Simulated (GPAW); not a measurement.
# Band structure of BO

A single layer of BO with a hexagonal cell, 2.9 Å from its lowest to its highest nuclei, a = 2.404 Å in the plane. These bands were calculated in GPAW with the LDA functional (a plane-wave cutoff of 600 eV). Dots are the computed points. Zero is the top of the valence band.

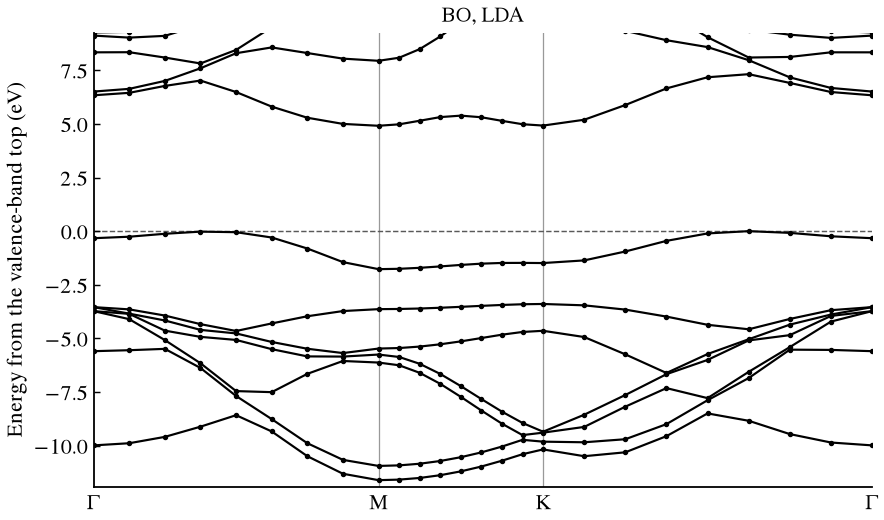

**Where on the path is the highest filled state?** Between Γ and K (about 38 % of the way from Γ).

**Where is the bottom of the conduction band?** At M. Another minimum, at K, lies only 10 meV higher.

**Is the gap on this path direct, and how large is it?** Indirect, 4.91 eV; the smallest vertical gap is 6.10 eV.

LDA as a rule gives too small a gap, so the measured one is probably larger.

Wall times in the study that this comes from, which may hold more runs than are used here (GPAW, LDA, BO, 4 atoms, cutoff 600 eV), all on 8 MPI ranks of Intel Xeon Platinum 8488C (Sapphire Rapids), shared host:

| run | k-mesh | wall time |
| --- | --- | --- |
| SCF | 15×15×1 | 6.8 s |
| bands | – | 5.9 s |

Each time is that of one step. Some steps read the files of earlier runs, which need not all be listed here.
